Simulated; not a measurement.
# Run report: SiH4O, geometry relaxation

- system: SiH4O
- method: B3LYP/def2-SVP, RKS

Figures and captions count atoms from 1; the log counts them from 0 in places.

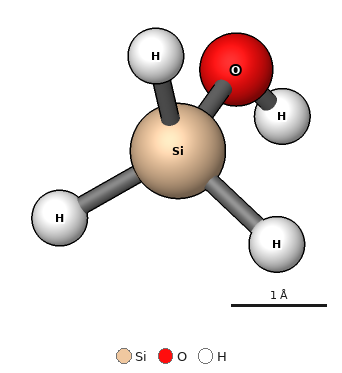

Figure 1. The input geometry (ball-and-stick view, seen at a tilt). Bond lengths as drawn: H–O 0.96 Å, H–Si 1.47 to 1.48 Å and O–Si 1.69 Å.

Input file
```yaml
crystal:
  periodic: [false, false, false]
  atoms:
    - symbol: Si
      position_ang: [-0.484700, 0.680100, -1.289300]
    - symbol: O
      position_ang: [-0.772200, -0.233700, 0.097500]
    - symbol: H
      position_ang: [-1.767100, 0.740000, -2.035000]
    - symbol: H
      position_ang: [0.556000, 0.040700, -2.124900]
    - symbol: H
      position_ang: [-0.069600, 2.013200, -0.814500]
    - symbol: H
      position_ang: [-1.323900, -1.014800, 0.010100]
basis:
  gaussian:
    orbitals: def2-SVP
hamiltonian:
  xc: {name: B3LYP}
relax: {}
```

Launched with:
```bash
dft run molecule.yaml --threads 1 --pin off --max-ram 3480MiB --events-out events.jsonl --progress --plain --runs-dir runs
```

The program's output
```
The last accepted step is kept in runs//last_step.txt (removed where the run ends without a failure and the disk answers)
Functional definition: B3LYP
  name "B3LYP"
  parameter a0 = 0.2
  parameter ax = 0.72
  parameter ac = 0.81
  exchange = (1 - a0 - ax)*slater_x + ax*b88_x + a0*exact_x
  correlation = (1 - ac)*vwn_rpa_c + ac*lyp_c
531 factors; integrals over basis functions are off by at most 4.5e-4 eV
mean field evaluation 1: about -9982.9446 eV, gradient 4.8e1 eV
mean field evaluation 2: about -9973.4407 eV, gradient 8.5e1 eV
mean field evaluation 4: about -9986.9707 eV, gradient 9.2e-1 eV
mean field evaluation 8: about -9986.9749 eV, gradient 2.7e-3 eV
mean field -9986.97492505 eV, -367.0145590810 hartree, gradient 7.5e-5 eV, S^2 0.000000; 0 other end points of the search recorded, 0 dependent functions left out
the calculation of the forces begins
reference -9986.97512887 eV, -367.0145665711 hartree; 13, 13 occupied and 39, 39 virtual orbitals, 531 factors
relax step   1: F+E_penalty+E_count = -9986.97492505 eV  Δ(F+E_penalty+E_count) = +0.000e0 eV  max|allowed force component| = 8.081e-1 eV/Å  Δτ_max = 0.0000 Å  (20 SCF iters, accepted)
these checks for a lower state are left out or cut short: starts, cluster_reference, orbital_swaps, neighbouring_geometries, increment
531 factors; integrals over basis functions are off by at most 4.6e-4 eV
mean field evaluation 16: about -9987.0061 eV, gradient 1.2e-5 eV
mean field -9987.00611283 eV, -367.0157052105 hartree, gradient 1.5e-5 eV, S^2 0.000000; 0 other end points of the search recorded, 0 dependent functions left out
the calculation of the forces begins
reference -9987.00631762 eV, -367.0157127365 hartree; 13, 13 occupied and 39, 39 virtual orbitals, 531 factors
relax step   2: F+E_penalty+E_count = -9987.00611283 eV  Δ(F+E_penalty+E_count) = -3.119e-2 eV  max|allowed force component| = 2.548e-1 eV/Å  Δτ_max = 0.0640 Å  (21 SCF iters, accepted)
these checks for a lower state are left out or cut short: starts, cluster_reference, orbital_swaps, neighbouring_geometries, increment
531 factors; integrals over basis functions are off by at most 4.7e-4 eV
mean field -9987.00921303 eV, -367.0158191409 hartree, gradient 1.4e-5 eV, S^2 0.000000; 0 other end points of the search recorded, 0 dependent functions left out
the calculation of the forces begins
reference -9987.00941803 eV, -367.0158266744 hartree; 13, 13 occupied and 39, 39 virtual orbitals, 531 factors
relax step   3: F+E_penalty+E_count = -9987.00921303 eV  Δ(F+E_penalty+E_count) = -3.100e-3 eV  max|allowed force component| = 9.806e-2 eV/Å  Δτ_max = 0.0186 Å  (21 SCF iters, accepted)
these checks for a lower state are left out or cut short: starts, cluster_reference, orbital_swaps, neighbouring_geometries, increment
531 factors; integrals over basis functions are off by at most 4.6e-4 eV
mean field -9987.01107709 eV, -367.0158876437 hartree, gradient 2.2e-5 eV, S^2 0.000000; 0 other end points of the search recorded, 0 dependent functions left out
the calculation of the forces begins
reference -9987.01128217 eV, -367.0158951803 hartree; 13, 13 occupied and 39, 39 virtual orbitals, 531 factors
relax step   4: F+E_penalty+E_count = -9987.01107709 eV  Δ(F+E_penalty+E_count) = -1.864e-3 eV  max|allowed force component| = 1.923e-1 eV/Å  Δτ_max = 0.0392 Å  (21 SCF iters, accepted)
these checks for a lower state are left out or cut short: starts, cluster_reference, orbital_swaps, neighbouring_geometries, increment
531 factors; integrals over basis functions are off by at most 4.5e-4 eV
mean field evaluation 32: about -9987.0133 eV, gradient 3.2e-5 eV
mean field -9987.01333837 eV, -367.0159707443 hartree, gradient 3.2e-5 eV, S^2 0.000000; 0 other end points of the search recorded, 0 dependent functions left out
the calculation of the forces begins
reference -9987.01354311 eV, -367.0159782684 hartree; 13, 13 occupied and 39, 39 virtual orbitals, 531 factors
relax step   5: F+E_penalty+E_count = -9987.01333837 eV  Δ(F+E_penalty+E_count) = -2.261e-3 eV  max|allowed force component| = 2.553e-2 eV/Å  Δτ_max = 0.0606 Å  (22 SCF iters, accepted)
these checks for a lower state are left out or cut short: starts, cluster_reference, orbital_swaps, neighbouring_geometries, increment
531 factors; integrals over basis functions are off by at most 4.5e-4 eV
mean field -9987.01348638 eV, -367.0159761835 hartree, gradient 1.1e-5 eV, S^2 0.000000; 0 other end points of the search recorded, 0 dependent functions left out
the calculation of the forces begins
reference -9987.01369106 eV, -367.0159837053 hartree; 13, 13 occupied and 39, 39 virtual orbitals, 531 factors
relax step   6: F+E_penalty+E_count = -9987.01348638 eV  Δ(F+E_penalty+E_count) = -1.480e-4 eV  max|allowed force component| = 2.561e-3 eV/Å  Δτ_max = 0.0168 Å  (21 SCF iters, accepted)
```

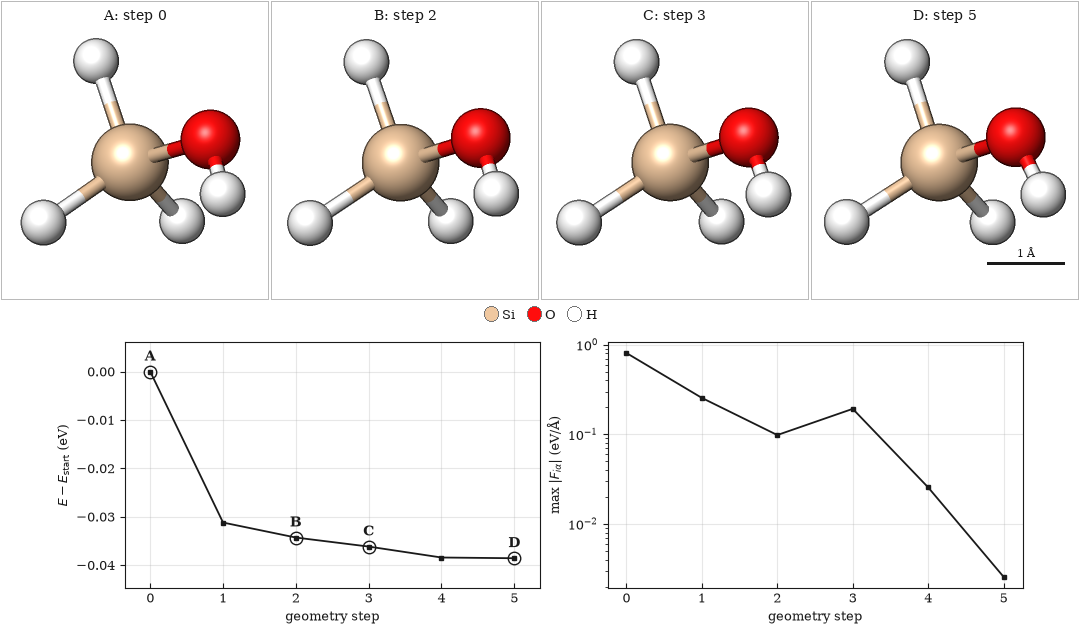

Figure 2. Frames of the relaxation (ball-and-stick view, seen at a tilt) above the curves, on which the letters mark them (the first geometry is step 0 here and step 1 in the log).

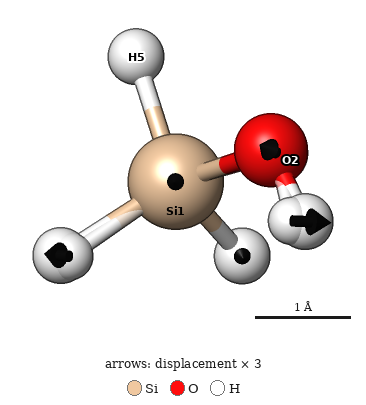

Figure 3. Start (faint) and end (solid) with the displacements as black arrows, magnified 3 times (ball-and-stick view, seen at a tilt). The two geometries are laid on each other by the best rigid fit. The atom that moves furthest after the best rigid fit is H6 (0.16 Å). Largest moves by element: H 0.16 Å, O 0.09 Å, Si 0.05 Å. Among the contacts that change: Si1–O2 1.685 → 1.670 Å, Si1–H3 1.485 → 1.496 Å, Si1–H5 1.475 → 1.485 Å. Among the angles that change: O2–Si1–H3 106.7° → 112.0°, H3–Si1–H4 110.0° → 107.7°, H3–Si1–H5 111.6° → 109.5°. The energy falls by 0.039 eV in 5 geometry steps. Largest force component: 0.81 eV/Å at the start, 0.0026 eV/Å at the end. (Atoms are counted from 1 in the order of the input.)

```
531 factors; integrals over basis functions are off by at most 4.5e-4 eV
mean field -9987.01348638 eV, -367.0159761835 hartree, gradient 1.1e-5 eV, S^2 0.000000; 1 other end points of the search recorded, 0 dependent functions left out
the calculation of the forces begins
reference -9987.01369106 eV, -367.0159837053 hartree; 13, 13 occupied and 39, 39 virtual orbitals, 531 factors
Total energy: -9987.01369106 eV, -367.0159837053 hartree
Atom 0 at    -0.532715     0.667214    -1.266258 Å, force    -0.000652     0.000176     0.001748 eV/Å
Atom 1 at    -0.852231    -0.193682     0.128406 Å, force    -0.001780    -0.001915    -0.000347 eV/Å
Atom 2 at    -1.753369     0.832289    -2.114699 Å, force     0.000166     0.000449    -0.000591 eV/Å
Atom 3 at     0.516868     0.009510    -2.104574 Å, force    -0.000586    -0.000853     0.000309 eV/Å
Atom 4 at    -0.050380     2.001438    -0.827134 Å, force     0.000291     0.000061    -0.000511 eV/Å
Atom 5 at    -1.189673    -1.091270     0.028159 Å, force     0.002561     0.002082    -0.000608 eV/Å
Dipole moment:    -0.089571    -0.237163    -0.138979 e Å
```

Trajectory as extended XYZ (Å, eV, eV/Å), 6 frames, from step=1 to step=6
```
6
Properties=species:S:1:pos:R:3:forces:R:3 step=1 energy=-9986.97493
Si   -0.4847    0.6801   -1.2893   -0.4644  -0.6975   0.8081
O    -0.7722   -0.2337    0.0975    0.2828   0.3898  -0.0997
H    -1.7671    0.7400   -2.0350   -0.0551   0.1865  -0.3219
H     0.5560    0.0407   -2.1249    0.1924   0.0612  -0.2393
H    -0.0696    2.0132   -0.8145    0.1187   0.1894  -0.0667
H    -1.3239   -1.0148    0.0101   -0.0744  -0.1294  -0.0804
6
Properties=species:S:1:pos:R:3:forces:R:3 step=2 energy=-9987.00611
Si   -0.5094    0.6571   -1.2701   -0.0808  -0.1568   0.2548
O    -0.7746   -0.2414    0.1251    0.0545   0.2311  -0.2343
H    -1.7583    0.7783   -2.0855    0.0106  -0.0007   0.0085
H     0.5524    0.0675   -2.1349    0.0202  -0.0617  -0.0380
H    -0.0611    2.0010   -0.8317   -0.0021   0.0466   0.0334
H    -1.3106   -1.0370    0.0409   -0.0025  -0.0585  -0.0244
6
Properties=species:S:1:pos:R:3:forces:R:3 step=3 energy=-9987.00921
Si   -0.5109    0.6582   -1.2668   -0.0284  -0.0418   0.0795
O    -0.7832   -0.2310    0.1252   -0.0152   0.0630  -0.0981
H    -1.7559    0.7837   -2.0878    0.0061   0.0028   0.0090
H     0.5460    0.0532   -2.1334   -0.0034  -0.0153   0.0067
H    -0.0631    2.0050   -0.8275    0.0046  -0.0077   0.0047
H    -1.2945   -1.0436    0.0341    0.0364  -0.0011  -0.0019
6
Properties=species:S:1:pos:R:3:forces:R:3 step=4 energy=-9987.01108
Si   -0.5181    0.6610   -1.2643    0.0322   0.0656  -0.0794
O    -0.8048   -0.2129    0.1267   -0.1177  -0.1923   0.0339
H    -1.7565    0.7967   -2.0933    0.0073   0.0072   0.0014
H     0.5365    0.0356   -2.1230   -0.0217   0.0066   0.0193
H    -0.0584    2.0056   -0.8270   -0.0018  -0.0247  -0.0093
H    -1.2603   -1.0604    0.0248    0.1018   0.1375   0.0341
6
Properties=species:S:1:pos:R:3:forces:R:3 step=5 energy=-9987.01334
Si   -0.5296    0.6659   -1.2663    0.0008   0.0068  -0.0075
O    -0.8421   -0.1977    0.1280   -0.0147  -0.0255   0.0053
H    -1.7540    0.8249   -2.1108    0.0027   0.0019   0.0011
H     0.5214    0.0162   -2.1093   -0.0037  -0.0026   0.0035
H    -0.0517    2.0020   -0.8270   -0.0014  -0.0039  -0.0013
H    -1.2055   -1.0858    0.0293    0.0162   0.0233  -0.0010
6
Properties=species:S:1:pos:R:3:forces:R:3 step=6 energy=-9987.01349
Si   -0.5327    0.6672   -1.2663   -0.0007   0.0002   0.0017
O    -0.8522   -0.1937    0.1284   -0.0018  -0.0019  -0.0003
H    -1.7534    0.8323   -2.1147    0.0002   0.0004  -0.0006
H     0.5169    0.0095   -2.1046   -0.0006  -0.0009   0.0003
H    -0.0504    2.0014   -0.8271    0.0003   0.0001  -0.0005
H    -1.1897   -1.0913    0.0282    0.0026   0.0021  -0.0006
```

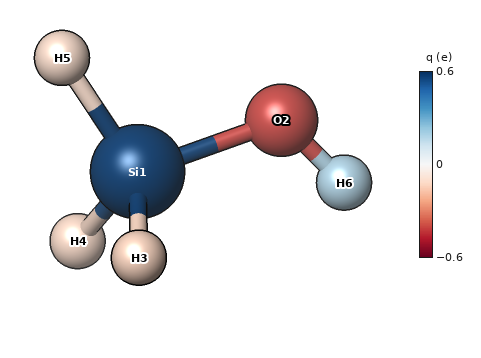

Figure 4. Mulliken charges, as the colour of each atom (ball-and-stick view, seen at a tilt; atoms are numbered from 1 in the order of the input). By element: Si +0.58, O −0.41 and H −0.12 to +0.19 e.

Results in brief

- outcome: converged
- total energy: −367.015984 hartree
- basis functions: 52
- largest force: 0.003 eV/Å
- SCF solution under orbital rotations: stable
- dipole moment: 1.39 D
- hardware: 1 thread of Arm Neoverse V1, 24 GiB of memory available, shared host
- wall time: 6.9 s
- peak memory: 0.1 GiB
